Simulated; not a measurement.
## CH$_{9}$NSi: molecular dynamics (part 1 of 3)

CH$_{9}$NSi, computed with RHF/def2-SVP.

It belongs to a series of runs on one base structure; here: dynamics from the highest image of the converged band. Figures and captions count atoms from 1; the log counts them from 0 in places.

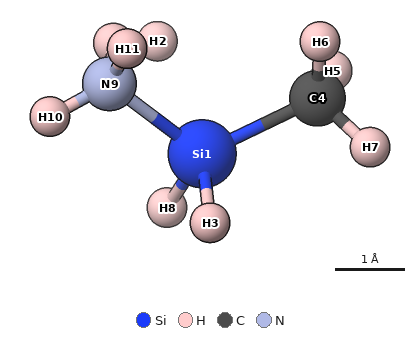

*The starting structure (ball-and-stick view, seen at a tilt; atoms are numbered from 1 in the order of the input).*

Bond lengths as drawn: C–H 1.09 Å, C–Si 1.88 Å, H–N 1.01 to 1.14 Å, H–Si 1.47 to 1.51 Å and N–Si 1.88 Å.

## Input
```yaml
crystal:
  periodic: [false, false, false]
  atoms:
    - { symbol: Si, position_ang: [0.012447, -0.406266, -0.453158] }
    - { symbol: H, position_ang: [-1.179766, -0.716466, 1.341313] }
    - { symbol: H, position_ang: [1.134317, -0.398818, -1.45719] }
    - { symbol: C, position_ang: [-0.470792, 1.400101, -0.294596] }
    - { symbol: H, position_ang: [-1.506675, 1.5072, 0.020029] }
    - { symbol: H, position_ang: [0.154493, 1.889548, 0.457123] }
    - { symbol: H, position_ang: [-0.312109, 1.91591, -1.24467] }
    - { symbol: H, position_ang: [-0.913823, -1.412774, -0.987915] }
    - { symbol: "N", position_ang: [1.009572, -1.097804, 0.977745] }
    - { symbol: H, position_ang: [1.394423, -2.020187, 0.837696] }
    - { symbol: H, position_ang: [1.721456, -0.489593, 1.353549] }
    - { symbol: H, position_ang: [0.01726, -1.06085, 1.530372] }
basis:
  gaussian: { orbitals: def2-SVP }
hamiltonian:
  xc: hf
md:
  timestep: 0.5
  n_steps: 200
  ensemble: nve
  temperature: 300.0
  initial_velocities: maxwell_boltzmann
  seed: 7064
```

Command:
```bash
dft run input.yaml --threads 1 --pin off --max-ram 2048MiB --backend cpu --events-out ev --progress --plain --runs-dir out
```

## What the program printed
```
Engine: dft, aarch64-unknown-linux-gnu
Functional definition: HF
  exchange = exact_x
  correlation = 0
989 factors; integrals over basis functions are off by at most 3.9e-4 eV
mean field evaluation 1: about -10507.4667 eV, gradient 2.9e1 eV
mean field evaluation 2: about -10507.5047 eV, gradient 2.9e1 eV
mean field evaluation 4: about -10509.7747 eV, gradient 3.0e0 eV
mean field evaluation 8: about -10509.8075 eV, gradient 1.6e-1 eV
mean field -10509.80769330 eV, -386.2283089251 hartree, gradient 1.4e-5 eV, S^2 0.000000; 0 other end points of the search recorded, 0 dependent functions left out
the calculation of the forces begins
reference -10509.80769330 eV, -386.2283089251 hartree; 18, 18 occupied and 73, 73 virtual orbitals, 989 factors
md step     0: t =     0.00 fs  T =   300.0 K  F+E_penalty+E_count = -10509.80769330 eV  E_kin = 0.387780 eV  conserved = -10509.41991330 eV  (32 SCF iters)
these checks for a lower state are left out or cut short: starts, cluster_reference, orbital_swaps, neighbouring_geometries, increment
989 factors; integrals over basis functions are off by at most 3.9e-4 eV
mean field evaluation 16: about -10509.7980 eV, gradient 1.1e-4 eV
mean field -10509.79803705 eV, -386.2279540645 hartree, gradient 1.0e-5 eV, S^2 0.000000; 0 other end points of the search recorded, 0 dependent functions left out
the calculation of the forces begins
reference -10509.79803705 eV, -386.2279540645 hartree; 18, 18 occupied and 73, 73 virtual orbitals, 989 factors
md step     1: t =     0.50 fs  T =   292.7 K  F+E_penalty+E_count = -10509.79803705 eV  E_kin = 0.378327 eV  conserved = -10509.41971054 eV  (30 SCF iters)
[... from here on the SCF iterations and repeated set-up lines of each step are left out, up to the last step ...]
md step     2: t =     1.00 fs  T =   273.0 K  F+E_penalty+E_count = -10509.77213326 eV  E_kin = 0.352859 eV  conserved = -10509.41927441 eV  (31 SCF iters)
md step     3: t =     1.50 fs  T =   245.9 K  F+E_penalty+E_count = -10509.73660922 eV  E_kin = 0.317854 eV  conserved = -10509.41875565 eV  (31 SCF iters)
md step     4: t =     2.00 fs  T =   217.5 K  F+E_penalty+E_count = -10509.69943456 eV  E_kin = 0.281109 eV  conserved = -10509.41832554 eV  (24 SCF iters)
md step     5: t =     2.50 fs  T =   192.8 K  F+E_penalty+E_count = -10509.66727354 eV  E_kin = 0.249167 eV  conserved = -10509.41810629 eV  (24 SCF iters)
md step     6: t =     3.00 fs  T =   174.4 K  F+E_penalty+E_count = -10509.64358328 eV  E_kin = 0.225460 eV  conserved = -10509.41812319 eV  (24 SCF iters)
md step     7: t =     3.50 fs  T =   162.4 K  F+E_penalty+E_count = -10509.62818941 eV  E_kin = 0.209883 eV  conserved = -10509.41830640 eV  (24 SCF iters)
md step     8: t =     4.00 fs  T =   154.6 K  F+E_penalty+E_count = -10509.61831512 eV  E_kin = 0.199774 eV  conserved = -10509.41854063 eV  (25 SCF iters)
md step     9: t =     4.50 fs  T =   148.2 K  F+E_penalty+E_count = -10509.61034753 eV  E_kin = 0.191626 eV  conserved = -10509.41872167 eV  (24 SCF iters)
md step    10: t =     5.00 fs  T =   141.3 K  F+E_penalty+E_count = -10509.60147672 eV  E_kin = 0.182688 eV  conserved = -10509.41878913 eV  (25 SCF iters)
md step    11: t =     5.50 fs  T =   133.0 K  F+E_penalty+E_count = -10509.59067576 eV  E_kin = 0.171945 eV  conserved = -10509.41873091 eV  (25 SCF iters)
md step    12: t =     6.00 fs  T =   124.0 K  F+E_penalty+E_count = -10509.57891577 eV  E_kin = 0.160341 eV  conserved = -10509.41857465 eV  (24 SCF iters)
md step    13: t =     6.50 fs  T =   116.3 K  F+E_penalty+E_count = -10509.56871832 eV  E_kin = 0.150336 eV  conserved = -10509.41838207 eV  (24 SCF iters)
md step    14: t =     7.00 fs  T =   112.1 K  F+E_penalty+E_count = -10509.56315505 eV  E_kin = 0.144915 eV  conserved = -10509.41823973 eV  (24 SCF iters)
md step    15: t =     7.50 fs  T =   113.1 K  F+E_penalty+E_count = -10509.56447552 eV  E_kin = 0.146242 eV  conserved = -10509.41823327 eV  (24 SCF iters)
md step    16: t =     8.00 fs  T =   119.4 K  F+E_penalty+E_count = -10509.57280034 eV  E_kin = 0.154400 eV  conserved = -10509.41840059 eV  (24 SCF iters)
md step    17: t =     8.50 fs  T =   129.1 K  F+E_penalty+E_count = -10509.58557209 eV  E_kin = 0.166876 eV  conserved = -10509.41869618 eV  (25 SCF iters)
md step    18: t =     9.00 fs  T =   138.7 K  F+E_penalty+E_count = -10509.59828103 eV  E_kin = 0.179282 eV  conserved = -10509.41899923 eV  (24 SCF iters)
md step    19: t =     9.50 fs  T =   144.8 K  F+E_penalty+E_count = -10509.60631057 eV  E_kin = 0.187136 eV  conserved = -10509.41917451 eV  (25 SCF iters)
md step    20: t =    10.00 fs  T =   145.3 K  F+E_penalty+E_count = -10509.60700786 eV  E_kin = 0.187867 eV  conserved = -10509.41914077 eV  (26 SCF iters)
md step    21: t =    10.50 fs  T =   140.8 K  F+E_penalty+E_count = -10509.60092733 eV  E_kin = 0.182018 eV  conserved = -10509.41890929 eV  (26 SCF iters)
md step    22: t =    11.00 fs  T =   133.9 K  F+E_penalty+E_count = -10509.59167656 eV  E_kin = 0.173106 eV  conserved = -10509.41857024 eV  (26 SCF iters)
md step    23: t =    11.50 fs  T =   128.7 K  F+E_penalty+E_count = -10509.58454438 eV  E_kin = 0.166296 eV  conserved = -10509.41824831 eV  (24 SCF iters)
md step    24: t =    12.00 fs  T =   128.8 K  F+E_penalty+E_count = -10509.58458127 eV  E_kin = 0.166528 eV  conserved = -10509.41805280 eV  (32 SCF iters)
md step    25: t =    12.50 fs  T =   136.8 K  F+E_penalty+E_count = -10509.59489766 eV  E_kin = 0.176856 eV  conserved = -10509.41804190 eV  (25 SCF iters)
md step    26: t =    13.00 fs  T =   152.8 K  F+E_penalty+E_count = -10509.61574919 eV  E_kin = 0.197542 eV  conserved = -10509.41820684 eV  (23 SCF iters)
md step    27: t =    13.50 fs  T =   175.0 K  F+E_penalty+E_count = -10509.64465057 eV  E_kin = 0.226169 eV  conserved = -10509.41848189 eV  (30 SCF iters)
md step    28: t =    14.00 fs  T =   200.1 K  F+E_penalty+E_count = -10509.67736735 eV  E_kin = 0.258591 eV  conserved = -10509.41877591 eV  (30 SCF iters)
md step    29: t =    14.50 fs  T =   224.6 K  F+E_penalty+E_count = -10509.70931175 eV  E_kin = 0.290303 eV  conserved = -10509.41900862 eV  (30 SCF iters)
md step    30: t =    15.00 fs  T =   245.8 K  F+E_penalty+E_count = -10509.73679476 eV  E_kin = 0.317662 eV  conserved = -10509.41913305 eV  (31 SCF iters)
md step    31: t =    15.50 fs  T =   262.0 K  F+E_penalty+E_count = -10509.75779194 eV  E_kin = 0.338656 eV  conserved = -10509.41913561 eV  (30 SCF iters)
md step    32: t =    16.00 fs  T =   273.2 K  F+E_penalty+E_count = -10509.77218968 eV  E_kin = 0.353163 eV  conserved = -10509.41902627 eV  (29 SCF iters)
md step    33: t =    16.50 fs  T =   280.7 K  F+E_penalty+E_count = -10509.78163987 eV  E_kin = 0.362807 eV  conserved = -10509.41883255 eV  (30 SCF iters)
md step    34: t =    17.00 fs  T =   286.6 K  F+E_penalty+E_count = -10509.78911974 eV  E_kin = 0.370519 eV  conserved = -10509.41860042 eV  (30 SCF iters)
md step    35: t =    17.50 fs  T =   293.8 K  F+E_penalty+E_count = -10509.79820730 eV  E_kin = 0.379817 eV  conserved = -10509.41839066 eV  (30 SCF iters)
md step    36: t =    18.00 fs  T =   304.7 K  F+E_penalty+E_count = -10509.81213140 eV  E_kin = 0.393867 eV  conserved = -10509.41826432 eV  (30 SCF iters)
md step    37: t =    18.50 fs  T =   320.7 K  F+E_penalty+E_count = -10509.83283747 eV  E_kin = 0.414580 eV  conserved = -10509.41825739 eV  (30 SCF iters)
md step    38: t =    19.00 fs  T =   342.0 K  F+E_penalty+E_count = -10509.86044961 eV  E_kin = 0.442088 eV  conserved = -10509.41836164 eV  (29 SCF iters)
md step    39: t =    19.50 fs  T =   367.4 K  F+E_penalty+E_count = -10509.89339510 eV  E_kin = 0.474865 eV  conserved = -10509.41852971 eV  (29 SCF iters)
md step    40: t =    20.00 fs  T =   394.9 K  F+E_penalty+E_count = -10509.92913349 eV  E_kin = 0.510439 eV  conserved = -10509.41869458 eV  (29 SCF iters)
md step    41: t =    20.50 fs  T =   422.7 K  F+E_penalty+E_count = -10509.96519156 eV  E_kin = 0.546398 eV  conserved = -10509.41879358 eV  (29 SCF iters)
md step    42: t =    21.00 fs  T =   449.8 K  F+E_penalty+E_count = -10510.00013745 eV  E_kin = 0.581349 eV  conserved = -10509.41878887 eV  (29 SCF iters)
md step    43: t =    21.50 fs  T =   476.2 K  F+E_penalty+E_count = -10510.03416016 eV  E_kin = 0.615475 eV  conserved = -10509.41868534 eV  (29 SCF iters)
md step    44: t =    22.00 fs  T =   503.2 K  F+E_penalty+E_count = -10510.06898464 eV  E_kin = 0.650450 eV  conserved = -10509.41853504 eV  (30 SCF iters)
md step    45: t =    22.50 fs  T =   532.8 K  F+E_penalty+E_count = -10510.10706459 eV  E_kin = 0.688647 eV  conserved = -10509.41841795 eV  (29 SCF iters)
md step    46: t =    23.00 fs  T =   566.3 K  F+E_penalty+E_count = -10510.15035645 eV  E_kin = 0.731954 eV  conserved = -10509.41840248 eV  (32 SCF iters)
md step    47: t =    23.50 fs  T =   604.0 K  F+E_penalty+E_count = -10510.19926110 eV  E_kin = 0.780748 eV  conserved = -10509.41851279 eV  (29 SCF iters)
md step    48: t =    24.00 fs  T =   644.8 K  F+E_penalty+E_count = -10510.25223150 eV  E_kin = 0.833508 eV  conserved = -10509.41872310 eV  (29 SCF iters)
md step    49: t =    24.50 fs  T =   686.3 K  F+E_penalty+E_count = -10510.30614603 eV  E_kin = 0.887168 eV  conserved = -10509.41897781 eV  (29 SCF iters)
md step    50: t =    25.00 fs  T =   725.6 K  F+E_penalty+E_count = -10510.35717133 eV  E_kin = 0.937959 eV  conserved = -10509.41921214 eV  (29 SCF iters)
md step    51: t =    25.50 fs  T =   760.0 K  F+E_penalty+E_count = -10510.40178419 eV  E_kin = 0.982419 eV  conserved = -10509.41936537 eV  (29 SCF iters)
md step    52: t =    26.00 fs  T =   787.9 K  F+E_penalty+E_count = -10510.43776176 eV  E_kin = 1.018378 eV  conserved = -10509.41938352 eV  (29 SCF iters)
md step    53: t =    26.50 fs  T =   809.1 K  F+E_penalty+E_count = -10510.46504936 eV  E_kin = 1.045819 eV  conserved = -10509.41923052 eV  (29 SCF iters)
md step    54: t =    27.00 fs  T =   825.8 K  F+E_penalty+E_count = -10510.48629067 eV  E_kin = 1.067375 eV  conserved = -10509.41891528 eV  (30 SCF iters)
md step    55: t =    27.50 fs  T =   841.8 K  F+E_penalty+E_count = -10510.50661683 eV  E_kin = 1.088099 eV  conserved = -10509.41851772 eV  (30 SCF iters)
md step    56: t =    28.00 fs  T =   862.0 K  F+E_penalty+E_count = -10510.53235193 eV  E_kin = 1.114169 eV  conserved = -10509.41818244 eV  (30 SCF iters)
md step    57: t =    28.50 fs  T =   890.2 K  F+E_penalty+E_count = -10510.56877518 eV  E_kin = 1.150712 eV  conserved = -10509.41806276 eV  (30 SCF iters)
md step    58: t =    29.00 fs  T =   928.0 K  F+E_penalty+E_count = -10510.61778111 eV  E_kin = 1.199538 eV  conserved = -10509.41824358 eV  (30 SCF iters)
md step    59: t =    29.50 fs  T =   973.2 K  F+E_penalty+E_count = -10510.67661594 eV  E_kin = 1.257929 eV  conserved = -10509.41868723 eV  (30 SCF iters)
md step    60: t =    30.00 fs  T =  1020.6 K  F+E_penalty+E_count = -10510.73847398 eV  E_kin = 1.319228 eV  conserved = -10509.41924625 eV  (30 SCF iters)
md step    61: t =    30.50 fs  T =  1063.8 K  F+E_penalty+E_count = -10510.79476496 eV  E_kin = 1.375033 eV  conserved = -10509.41973182 eV  (30 SCF iters)
md step    62: t =    31.00 fs  T =  1097.0 K  F+E_penalty+E_count = -10510.83802916 eV  E_kin = 1.418036 eV  conserved = -10509.41999351 eV  (30 SCF iters)
md step    63: t =    31.50 fs  T =  1117.4 K  F+E_penalty+E_count = -10510.86428141 eV  E_kin = 1.444311 eV  conserved = -10509.41996998 eV  (30 SCF iters)
md step    64: t =    32.00 fs  T =  1125.1 K  F+E_penalty+E_count = -10510.87396257 eV  E_kin = 1.454259 eV  conserved = -10509.41970399 eV  (30 SCF iters)
md step    65: t =    32.50 fs  T =  1123.3 K  F+E_penalty+E_count = -10510.87127340 eV  E_kin = 1.451953 eV  conserved = -10509.41932052 eV  (30 SCF iters)
md step    66: t =    33.00 fs  T =  1116.6 K  F+E_penalty+E_count = -10510.86223822 eV  E_kin = 1.443265 eV  conserved = -10509.41897355 eV  (30 SCF iters)
md step    67: t =    33.50 fs  T =  1109.0 K  F+E_penalty+E_count = -10510.85229607 eV  E_kin = 1.433509 eV  conserved = -10509.41878662 eV  (30 SCF iters)
md step    68: t =    34.00 fs  T =  1102.9 K  F+E_penalty+E_count = -10510.84438882 eV  E_kin = 1.425589 eV  conserved = -10509.41880003 eV  (32 SCF iters)
md step    69: t =    34.50 fs  T =  1098.1 K  F+E_penalty+E_count = -10510.83832867 eV  E_kin = 1.419368 eV  conserved = -10509.41896036 eV  (30 SCF iters)
md step    70: t =    35.00 fs  T =  1092.7 K  F+E_penalty+E_count = -10510.83161905 eV  E_kin = 1.412468 eV  conserved = -10509.41915113 eV  (30 SCF iters)
md step    71: t =    35.50 fs  T =  1084.6 K  F+E_penalty+E_count = -10510.82126006 eV  E_kin = 1.402013 eV  conserved = -10509.41924670 eV  (30 SCF iters)
md step    72: t =    36.00 fs  T =  1072.7 K  F+E_penalty+E_count = -10510.80571024 eV  E_kin = 1.386547 eV  conserved = -10509.41916314 eV  (30 SCF iters)
md step    73: t =    36.50 fs  T =  1057.8 K  F+E_penalty+E_count = -10510.78620613 eV  E_kin = 1.367317 eV  conserved = -10509.41888944 eV  (30 SCF iters)
md step    74: t =    37.00 fs  T =  1043.2 K  F+E_penalty+E_count = -10510.76692574 eV  E_kin = 1.348429 eV  conserved = -10509.41849657 eV  (30 SCF iters)
md step    75: t =    37.50 fs  T =  1033.4 K  F+E_penalty+E_count = -10510.75387438 eV  E_kin = 1.335759 eV  conserved = -10509.41811565 eV  (31 SCF iters)
md step    76: t =    38.00 fs  T =  1032.8 K  F+E_penalty+E_count = -10510.75284428 eV  E_kin = 1.334955 eV  conserved = -10509.41788969 eV  (30 SCF iters)
md step    77: t =    38.50 fs  T =  1043.9 K  F+E_penalty+E_count = -10510.76721306 eV  E_kin = 1.349299 eV  conserved = -10509.41791365 eV  (30 SCF iters)
md step    78: t =    39.00 fs  T =  1066.3 K  F+E_penalty+E_count = -10510.79649981 eV  E_kin = 1.378305 eV  conserved = -10509.41819431 eV  (30 SCF iters)
md step    79: t =    39.50 fs  T =  1096.7 K  F+E_penalty+E_count = -10510.83630244 eV  E_kin = 1.417655 eV  conserved = -10509.41864716 eV  (30 SCF iters)
md step    80: t =    40.00 fs  T =  1129.9 K  F+E_penalty+E_count = -10510.87963043 eV  E_kin = 1.460494 eV  conserved = -10509.41913617 eV  (30 SCF iters)
md step    81: t =    40.50 fs  T =  1160.1 K  F+E_penalty+E_count = -10510.91903583 eV  E_kin = 1.499509 eV  conserved = -10509.41952667 eV  (30 SCF iters)
md step    82: t =    41.00 fs  T =  1182.9 K  F+E_penalty+E_count = -10510.94873005 eV  E_kin = 1.529006 eV  conserved = -10509.41972429 eV  (30 SCF iters)
md step    83: t =    41.50 fs  T =  1196.3 K  F+E_penalty+E_count = -10510.96607062 eV  E_kin = 1.546383 eV  conserved = -10509.41968798 eV  (30 SCF iters)
md step    84: t =    42.00 fs  T =  1201.2 K  F+E_penalty+E_count = -10510.97216693 eV  E_kin = 1.552733 eV  conserved = -10509.41943360 eV  (30 SCF iters)
md step    85: t =    42.50 fs  T =  1201.1 K  F+E_penalty+E_count = -10510.97157016 eV  E_kin = 1.552542 eV  conserved = -10509.41902830 eV  (30 SCF iters)
md step    86: t =    43.00 fs  T =  1201.1 K  F+E_penalty+E_count = -10510.97113236 eV  E_kin = 1.552551 eV  conserved = -10509.41858119 eV  (30 SCF iters)
md step    87: t =    43.50 fs  T =  1206.9 K  F+E_penalty+E_count = -10510.97824536 eV  E_kin = 1.560030 eV  conserved = -10509.41821511 eV  (30 SCF iters)
md step    88: t =    44.00 fs  T =  1223.0 K  F+E_penalty+E_count = -10510.99891240 eV  E_kin = 1.580884 eV  conserved = -10509.41802841 eV  (30 SCF iters)
md step    89: t =    44.50 fs  T =  1251.9 K  F+E_penalty+E_count = -10511.03623593 eV  E_kin = 1.618170 eV  conserved = -10509.41806553 eV  (29 SCF iters)
md step    90: t =    45.00 fs  T =  1293.1 K  F+E_penalty+E_count = -10511.08974523 eV  E_kin = 1.671431 eV  conserved = -10509.41831446 eV  (32 SCF iters)
md step    91: t =    45.50 fs  T =  1343.7 K  F+E_penalty+E_count = -10511.15561151 eV  E_kin = 1.736894 eV  conserved = -10509.41871722 eV  (29 SCF iters)
md step    92: t =    46.00 fs  T =  1399.0 K  F+E_penalty+E_count = -10511.22755325 eV  E_kin = 1.808364 eV  conserved = -10509.41918931 eV  (29 SCF iters)
md step    93: t =    46.50 fs  T =  1453.3 K  F+E_penalty+E_count = -10511.29817800 eV  E_kin = 1.878551 eV  conserved = -10509.41962726 eV  (29 SCF iters)
md step    94: t =    47.00 fs  T =  1501.4 K  F+E_penalty+E_count = -10511.36057824 eV  E_kin = 1.940647 eV  conserved = -10509.41993086 eV  (29 SCF iters)
md step    95: t =    47.50 fs  T =  1539.4 K  F+E_penalty+E_count = -10511.40987419 eV  E_kin = 1.989842 eV  conserved = -10509.42003239 eV  (30 SCF iters)
md step    96: t =    48.00 fs  T =  1566.1 K  F+E_penalty+E_count = -10511.44424951 eV  E_kin = 2.024322 eV  conserved = -10509.41992770 eV  (30 SCF iters)
md step    97: t =    48.50 fs  T =  1582.4 K  F+E_penalty+E_count = -10511.46503652 eV  E_kin = 2.045355 eV  conserved = -10509.41968111 eV  (30 SCF iters)
md step    98: t =    49.00 fs  T =  1590.9 K  F+E_penalty+E_count = -10511.47578256 eV  E_kin = 2.056391 eV  conserved = -10509.41939166 eV  (29 SCF iters)
md step    99: t =    49.50 fs  T =  1594.9 K  F+E_penalty+E_count = -10511.48076225 eV  E_kin = 2.061612 eV  conserved = -10509.41914979 eV  (30 SCF iters)
md step   100: t =    50.00 fs  T =  1597.3 K  F+E_penalty+E_count = -10511.48363107 eV  E_kin = 2.064634 eV  conserved = -10509.41899663 eV  (30 SCF iters)
md step   101: t =    50.50 fs  T =  1599.7 K  F+E_penalty+E_count = -10511.48675935 eV  E_kin = 2.067833 eV  conserved = -10509.41892610 eV  (30 SCF iters)
md step   102: t =    51.00 fs  T =  1603.3 K  F+E_penalty+E_count = -10511.49129986 eV  E_kin = 2.072400 eV  conserved = -10509.41890007 eV  (29 SCF iters)
md step   103: t =    51.50 fs  T =  1608.3 K  F+E_penalty+E_count = -10511.49774891 eV  E_kin = 2.078877 eV  conserved = -10509.41887197 eV  (29 SCF iters)
md step   104: t =    52.00 fs  T =  1615.2 K  F+E_penalty+E_count = -10511.50665026 eV  E_kin = 2.087837 eV  conserved = -10509.41881343 eV  (29 SCF iters)
md step   105: t =    52.50 fs  T =  1624.9 K  F+E_penalty+E_count = -10511.51906683 eV  E_kin = 2.100353 eV  conserved = -10509.41871382 eV  (29 SCF iters)
md step   106: t =    53.00 fs  T =  1638.5 K  F+E_penalty+E_count = -10511.53658707 eV  E_kin = 2.117964 eV  conserved = -10509.41862312 eV  (29 SCF iters)
```

The run behind this (12 atoms in its input) took 4.6 min on one thread of Arm Neoverse V1, with a peak memory of 0.15 GiB. The host was shared, and the program was a development build.
